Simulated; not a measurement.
# Run report: Cu₂Rh₁₅Au₃, geometry relaxation (part 1 of 3)

System: Cu₂Rh₁₅Au₃ (P1, 20 atoms in the cell).
Method: DFT PBEsol, scalar-relativistic, plane waves, PAW, no spin polarisation.

The structure was built on a prototype by a generator; it need not be a known phase. It belongs to a series of runs on one base structure; here: elements placed on the fcc lattice at random, relaxed further on a centred mesh. Figures and captions count atoms from 1; the log counts them from 0 in places.

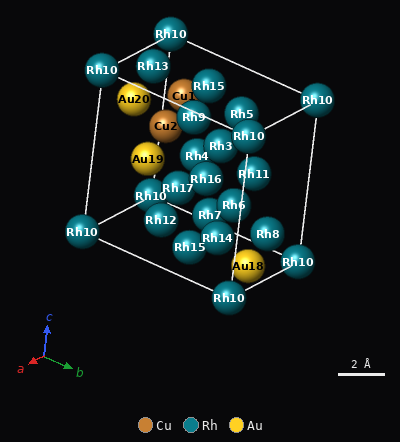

Figure 1. The input geometry (spheres-only view of the cell of the calculation, set on other vectors, seen slightly off an axis; atoms are numbered from 1 in the order of the input). An atom can appear more than once, as a periodic image.

### Input
```yaml
crystal:
  lattice:
    - [-5.7211776675, 3.8336045014, 1.8848642205]
    - [5.7236732546, 3.8436457727, -1.8974600018]
    - [-1.9156705291, -3.8298021978, -5.6880311882]
  atoms:
    - { symbol: Cu, position: [0.5451537549, 0.8489164666, 0.9039780822] }
    - { symbol: Cu, position: [0.4025037177, 0.8020009679, 0.1949410657] }
    - { symbol: Rh, position: [0.058029733, 0.3675779577, 0.9121346605] }
    - { symbol: Rh, position: [0.0943187429, 0.6939217495, 0.8052504017] }
    - { symbol: Rh, position: [0.2011199861, 0.4009670583, 0.6029549498] }
    - { symbol: Rh, position: [0.6118552326, 0.2184215259, 0.8061318317] }
    - { symbol: Rh, position: [0.6499457969, 0.5488982954, 0.7031661985] }
    - { symbol: Rh, position: [0.3011811078, 0.1008658047, 0.3966912492] }
    - { symbol: Rh, position: [0.3442406181, 0.4325898144, 0.2926394583] }
    - { symbol: Rh, position: [0.0054412554, 0.0017183996, 0.0108396969] }
    - { symbol: Rh, position: [0.7535085668, 0.2572944254, 0.4974360275] }
    - { symbol: Rh, position: [0.7866590185, 0.5863918438, 0.3918668705] }
    - { symbol: Rh, position: [0.8511884681, 0.9523797163, 0.2910923066] }
    - { symbol: Rh, position: [0.4499354653, 0.1457457743, 0.1018505541] }
    - { symbol: Rh, position: [0.5039018001, 0.5095522055, 0.0087012393] }
    - { symbol: Rh, position: [0.8886795915, 0.2874937272, 0.1898669986] }
    - { symbol: Rh, position: [0.942708055, 0.6501812624, 0.095582919] }
    - { symbol: Au, position: [0.1528231892, 0.0530540278, 0.7036496495] }
    - { symbol: Au, position: [0.2470623432, 0.7437896675, 0.4959162003] }
    - { symbol: Au, position: [0.6973277068, 0.9021493156, 0.6000296013] }
  symmetry: { detect: false }
basis:
  ecutwfc: 420
kpoints:
  mp_grid: { grid: [4, 4, 4] }
hamiltonian:
  xc: pbesol
scf:
  occupations: { method: gaussian, width: 0.1 }
  lower_state_search: "off"
output:
  forces: true
  stress: true
  eigenvalues: true
relax:
  adjacent_minimum: "off"
  f_tol: 0.04
  max_steps: 25
  cell: { stress_tol: 0.3 }
```

Launched with:
```bash
dft run input.yaml --threads 4 --pin off --max-ram 9216MiB --backend cpu --events-out ev --progress --plain --runs-dir out
```

### Output
```
Engine: dft, x86_64-unknown-linux-gnu
Pseudopotentials: kind: paw
Pseudopotential: Cu, paw, valence charge 19, recommended cutoff 420 eV (normal), Cu.paw
Pseudopotential: Rh, paw, valence charge 17, recommended cutoff 420 eV (normal), Rh.paw
Pseudopotential: Au, paw, valence charge 19, recommended cutoff 420 eV (normal), Au.paw
Functional definition: PBEsol
  exchange = pbesol_x
  correlation = pbesol_c
Crystal: 20 atoms, lattice volume = 277.961 Å³
Basis set: ecut = 420 eV, 5401 PW (Γ), exchange–correlation on 96×96×96 points (8 copies of the dense FFT grid, shifted against one another)
Bands: 210, of which v1, the nominal top of the filled ones, is band 175 counted from 1 (174 counted from 0)
Symmetry: 1 space group operations
k-points: 36 of 64 (time reversal used)
Non-local potential: Cu, projectors of the file, l = 0: 3, l = 1: 2, l = 2: 3, l = 3: 1
Non-local potential: Rh, projectors of the file, l = 0: 3, l = 1: 2, l = 2: 2, l = 3: 1
Non-local potential: Au, projectors of the file, l = 0: 3, l = 1: 2, l = 2: 2, l = 3: 1
PAW form: soft (Blöchl's): semilocal exchange-correlation on the pseudo side does not see the compensation charge
PAW frozen core: Cu, regenerated for the run's functional, and the local potential with it (the file was generated under x = pbe(κ = 0.804, μ = 0.2195149727645171), c = pbe(β = 0.06672455060314922))
PAW frozen core: Rh, regenerated for the run's functional, and the local potential with it (the file was generated under x = pbe(κ = 0.804, μ = 0.2195149727645171), c = pbe(β = 0.06672455060314922))
PAW frozen core: Au, regenerated for the run's functional, and the local potential with it (the file was generated under x = pbe(κ = 0.804, μ = 0.2195149727645171), c = pbe(β = 0.06672455060314922))
PAW one-centre angular grid: Cu, 590 points (default); XC on 64 Gauss nodes
PAW one-centre angular grid: Rh, 590 points (default); XC on 64 Gauss nodes
PAW one-centre angular grid: Au, 590 points (default); XC on 64 Gauss nodes
Initial density: superposition of atomic densities (neutral atoms: chi_scale 0, normalization atom), corrected by the library's trained network
Initial wavefunctions: pseudopotential atomic-orbital guess
Functional: x = pbesol(κ = 0.804, μ = 0.12345679012345678), c = pbesol(β = 0.046)
SCF iter   1: F=—  HF=-147278.136819 eV  |F-HF|=—  |Δ(HF+E_count)|=         —  Δρ=1.37e-2  dr2=6.16e-1  ethr=1.77e-3  ⟨swp⟩=4.5  Hψ=22854  notcnv=0  defer=397
preconditioner: auto → Kerker (q_TF=auto, 2.835 Å⁻¹)  [metal: Δε(μ)=0.005 eV  Ē_g=7.402 eV  σ=0.100 eV  W_gap=0.03  n_scr=102 (ndim 8)  ℏωp=30.7 eV  f_vac=0.000  D(μ)=28.49/eV (n_scr^D=362)]
SCF iter   2: F=—  HF=-147278.064284 eV  |F-HF|=—  |Δ(HF+E_count)|=   7.25e-2  Δρ=6.12e-3  dr2=1.59e-1  ethr=1.76e-4  ⟨swp⟩=1.0  Hψ=8715  notcnv=0  defer=447
SCF iter   3: F=—  HF=-147278.038532 eV  |F-HF|=—  |Δ(HF+E_count)|=   2.58e-2  Δρ=1.84e-3  dr2=1.09e-2  ethr=4.55e-5  ⟨swp⟩=2.0  Hψ=9320  notcnv=0  defer=447
SCF iter   4: F=—  HF=-147278.036940 eV  |F-HF|=—  |Δ(HF+E_count)|=   1.59e-3  Δρ=7.59e-4  dr2=3.65e-3  ethr=3.11e-6  ⟨swp⟩=2.0  Hψ=12812  notcnv=0  defer=447
SCF iter   5: F=—  HF=-147278.036411 eV  |F-HF|=—  |Δ(HF+E_count)|=   5.29e-4  Δρ=1.82e-4  dr2=3.22e-4  ethr=1.04e-6  ⟨swp⟩=2.4  Hψ=9126  notcnv=0  defer=447
SCF iter   6: F=—  HF=-147278.036365 eV  |F-HF|=—  |Δ(HF+E_count)|=   4.64e-5  Δρ=5.67e-5  dr2=1.29e-5  ethr=9.19e-8  ⟨swp⟩=2.0  Hψ=10195  notcnv=0  defer=447
SCF iter   7: F=—  HF=-147278.037431 eV  |F-HF|=—  |Δ(HF+E_count)|=   1.07e-3  Δρ=1.77e-5  dr2=1.03e-6  ethr=3.68e-9  ⟨swp⟩=2.0  Hψ=10361  notcnv=0  defer=447
SCF iter   8: F=—  HF=-147278.037430 eV  |F-HF|=—  |Δ(HF+E_count)|=   1.27e-7  Δρ=6.23e-6  dr2=1.72e-7  ethr=2.95e-10  ⟨swp⟩=2.5  Hψ=11633  notcnv=0  defer=447
SCF iter   9: F=-147278.037430 eV  HF=-147278.037430 eV  |F-HF|=4.54e-8  |Δ(HF+E_count)|=   1.22e-8  Δρ=3.92e-6  dr2=3.48e-8  ethr=2.86e-11  ⟨swp⟩=8.5  Hψ=26866  notcnv=0
SCF 1 converged in 9 iterations: F = -147278.037430 eV  dr2 = 3.48e-8
  greatest PAW one-centre occupation: 1.001 electrons in one spin orbital (limit 2), on the Au atom at site 18 (counted from 0), in its partial waves of l = 0
relax step   1: F+E_penalty+E_count = -147278.03743035 eV  Δ(F+E_penalty+E_count) = +0.000e0 eV  max|allowed force component| = 1.927e-1 eV/Å  Δτ_max = 0.0000 Å  P = -0.363 GPa  Ω = 277.961 Å³  (9 SCF iters, dr2 threshold 1.00e-7 eV, accepted)
Crystal: 20 atoms, lattice volume = 276.780 Å³
Basis set: ecut = 420 eV, 5381 PW (Γ), exchange–correlation on 96×96×96 points (8 copies of the dense FFT grid, shifted against one another)
Initial density: handed on by an earlier stage of this run
Initial wavefunctions: those handed on with the density
iter 1 solved again at ethr=3.74e-6 eV; its pass at ethr=3.10e-3 eV (dr2=1.31e-2 eV) is discarded
SCF iter   1: F=—  HF=-147278.053810 eV  |F-HF|=—  |Δ(HF+E_count)|=         —  Δρ=3.09e-3  dr2=1.29e-2  ethr=3.74e-6  ⟨swp⟩=2.4  Hψ=29742  notcnv=0
preconditioner: auto → Kerker (q_TF=auto, 2.837 Å⁻¹)  [metal: Δε(μ)=0.004 eV  Ē_g=7.424 eV  σ=0.100 eV  W_gap=0.02  n_scr=102 (ndim 8)  ℏωp=30.8 eV  f_vac=0.000  D(μ)=29.46/eV (n_scr^D=364)]
SCF iter   2: F=—  HF=-147278.052136 eV  |F-HF|=—  |Δ(HF+E_count)|=   1.67e-3  Δρ=1.58e-3  dr2=4.06e-3  ethr=3.69e-6  ⟨swp⟩=1.0  Hψ=7560  notcnv=0
SCF iter   3: F=—  HF=-147278.051431 eV  |F-HF|=—  |Δ(HF+E_count)|=   7.05e-4  Δρ=2.60e-4  dr2=1.86e-4  ethr=1.16e-6  ⟨swp⟩=2.3  Hψ=12131  notcnv=0
SCF iter   4: F=—  HF=-147278.052461 eV  |F-HF|=—  |Δ(HF+E_count)|=   1.03e-3  Δρ=1.89e-4  dr2=9.18e-5  ethr=5.33e-8  ⟨swp⟩=2.0  Hψ=13723  notcnv=0
SCF iter   5: F=—  HF=-147278.052449 eV  |F-HF|=—  |Δ(HF+E_count)|=   1.22e-5  Δρ=4.07e-5  dr2=6.03e-6  ethr=2.62e-8  ⟨swp⟩=2.0  Hψ=12628  notcnv=0
SCF iter   6: F=-147278.052447 eV  HF=-147278.052448 eV  |F-HF|=1.28e-6  |Δ(HF+E_count)|=   6.03e-7  Δρ=1.39e-5  dr2=1.35e-6  ethr=5.71e-10  ⟨swp⟩=4.7  Hψ=24837  notcnv=0
SCF 2 converged in 6 iterations: F = -147278.052447 eV  dr2 = 1.35e-6
relax step   2: F+E_penalty+E_count = -147278.05244699 eV  Δ(F+E_penalty+E_count) = -1.502e-2 eV  max|allowed force component| = 4.479e-2 eV/Å  Δτ_max = 0.0214 Å  P = +0.554 GPa  Ω = 276.780 Å³  energy of the carried Pulay correction = +6.364e-4 eV  (6 SCF iters, dr2 threshold 2.00e-6 eV, accepted)
Crystal: 20 atoms, lattice volume = 277.563 Å³
Basis set: ecut = 420 eV, 5395 PW (Γ), exchange–correlation on 96×96×96 points (8 copies of the dense FFT grid, shifted against one another)
iter 1 solved again at ethr=4.59e-7 eV; its pass at ethr=3.10e-3 eV (dr2=1.61e-3 eV) is discarded
SCF iter   1: F=—  HF=-147278.053018 eV  |F-HF|=—  |Δ(HF+E_count)|=         —  Δρ=6.68e-4  dr2=1.72e-3  ethr=4.59e-7  ⟨swp⟩=2.6  Hψ=28392  notcnv=0
preconditioner: auto → Kerker (q_TF=auto, 2.836 Å⁻¹)  [metal: Δε(μ)=0.006 eV  Ē_g=7.404 eV  σ=0.100 eV  W_gap=0.03  n_scr=102 (ndim 8)  ℏωp=30.7 eV  f_vac=0.000  D(μ)=29.57/eV (n_scr^D=364)]
SCF iter   2: F=—  HF=-147278.052849 eV  |F-HF|=—  |Δ(HF+E_count)|=   1.69e-4  Δρ=3.50e-4  dr2=6.22e-4  ethr=4.59e-7  ⟨swp⟩=1.0  Hψ=7560  notcnv=0
SCF iter   3: F=—  HF=-147278.053791 eV  |F-HF|=—  |Δ(HF+E_count)|=   9.42e-4  Δρ=8.94e-5  dr2=4.36e-5  ethr=1.78e-7  ⟨swp⟩=1.1  Hψ=7562  notcnv=0
SCF iter   4: F=—  HF=-147278.053784 eV  |F-HF|=—  |Δ(HF+E_count)|=   6.77e-6  Δρ=6.99e-5  dr2=1.54e-5  ethr=1.25e-8  ⟨swp⟩=2.0  Hψ=13788  notcnv=0
iter 5 did not close the SCF: its close was put off for the readings that it lacked (scf_convergence_deferred on its scf_iter line)
SCF iter   5: F=-147278.053781 eV  HF=-147278.053782 eV  |F-HF|=6.96e-7  |Δ(HF+E_count)|=   2.27e-6  Δρ=1.55e-5  dr2=9.89e-7  ethr=4.41e-9  ⟨swp⟩=2.0  Hψ=12499  notcnv=0
SCF iter   6: F=-147278.053782 eV  HF=-147278.053782 eV  |F-HF|=9.55e-8  |Δ(HF+E_count)|=   1.39e-7  Δρ=5.00e-6  dr2=1.15e-7  ethr=2.83e-10  ⟨swp⟩=2.1  Hψ=24548  notcnv=0
SCF 3 converged in 6 iterations: F = -147278.053782 eV  dr2 = 1.15e-7
relax step   3: F+E_penalty+E_count = -147278.05378191 eV  Δ(F+E_penalty+E_count) = -1.335e-3 eV  max|allowed force component| = 1.313e-2 eV/Å  Δτ_max = 0.0031 Å  P = -0.168 GPa  Ω = 277.563 Å³  energy of the carried Pulay correction = +2.142e-4 eV  (6 SCF iters, dr2 threshold 1.41e-6 eV, accepted)
Initial wavefunctions: pseudopotential atomic-orbital guess (no wavefunctions were taken with the density)
iter 1 solved again at ethr=5.47e-8 eV; its pass at ethr=3.10e-3 eV (dr2=1.91e-4 eV) is discarded
SCF iter   1: F=—  HF=-147278.052510 eV  |F-HF|=—  |Δ(HF+E_count)|=         —  Δρ=8.98e-5  dr2=6.18e-7  ethr=5.47e-8  ⟨swp⟩=3.0  Hψ=43773  notcnv=0
preconditioner: auto → Kerker (q_TF=auto, 2.836 Å⁻¹)  [metal: Δε(μ)=0.006 eV  Ē_g=7.403 eV  σ=0.100 eV  W_gap=0.03  n_scr=102 (ndim 8)  ℏωp=30.7 eV  f_vac=0.000  D(μ)=29.57/eV (n_scr^D=364)]
SCF iter   2: F=—  HF=-147278.053577 eV  |F-HF|=—  |Δ(HF+E_count)|=   1.07e-3  Δρ=4.57e-5  dr2=1.75e-7  ethr=1.77e-10  ⟨swp⟩=2.1  Hψ=13673  notcnv=0
SCF iter   3: F=—  HF=-147278.053580 eV  |F-HF|=—  |Δ(HF+E_count)|=   2.63e-6  Δρ=1.67e-6  dr2=1.04e-8  ethr=5.00e-11  ⟨swp⟩=1.0  Hψ=7560  notcnv=0
iter 4 did not close the SCF: its close was put off for the readings that it lacked (scf_convergence_deferred on its scf_iter line)
SCF iter   4: F=-147278.053580 eV  HF=-147278.053580 eV  |F-HF|=4.98e-9  |Δ(HF+E_count)|=   1.14e-9  Δρ=9.95e-7  dr2=5.39e-9  ethr=2.96e-12  ⟨swp⟩=2.0  Hψ=13447  notcnv=0
iter 5 did not close the SCF: its close was put off for the readings that it lacked (scf_convergence_deferred on its scf_iter line)
SCF iter   5: F=-147278.053580 eV  HF=-147278.053580 eV  |F-HF|=8.73e-10  |Δ(HF+E_count)|=  5.24e-10  Δρ=3.41e-7  dr2=9.95e-10  ethr=1.54e-12  ⟨swp⟩=1.0  Hψ=7560  notcnv=0
SCF iter   6: F=-147278.053580 eV  HF=-147278.053580 eV  |F-HF|=5.82e-11  |Δ(HF+E_count)|=  1.46e-10  Δρ=1.50e-7  dr2=6.41e-11  ethr=1.00e-12  ⟨swp⟩=2.0  Hψ=21457  notcnv=0
SCF 4 converged in 6 iterations: F = -147278.053580 eV  dr2 = 6.41e-11
relax step   4: F+E_penalty+E_count = -147278.05357967 eV  Δ(F+E_penalty+E_count) = +2.022e-4 eV  max|allowed force component| = 1.311e-2 eV/Å  Δτ_max = 0.0000 Å  P = -0.168 GPa  Ω = 277.563 Å³  stress off target by 1.91e-1 GPa  SCF on the basis re-selected at this cell (its energy is not comparable with the rows above)  (6 SCF iters)
```

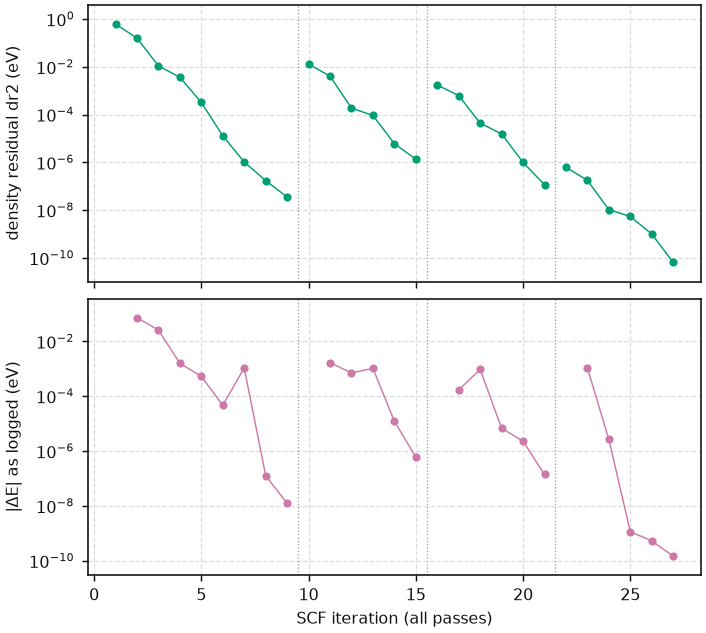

Figure 2. Convergence of the self-consistent field: density residual dr2 and size of the energy change against the SCF iteration. The dotted lines part the SCF passes of the relaxation: geometry steps, rejected trials and re-solves on a re-selected basis. The passes take 9, 6, 6 and 6 iterations.

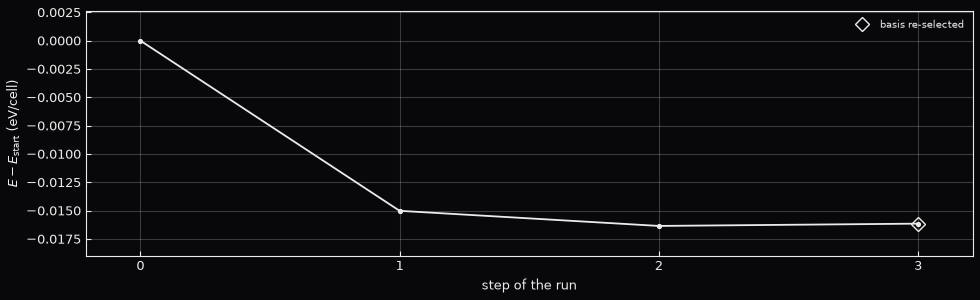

Figure 3. Progress of the relaxation, step by step (the first geometry is step 0 here and step 1 in the log).

Timing: the PBEsol cell relaxation behind this (20 atoms in its input) took 2.5 min of wall time on 4 threads of Intel Xeon 6975P-C (Granite Rapids), with a peak memory of 2.5 GiB. The host was shared, so the time is rough. The program was a development build.
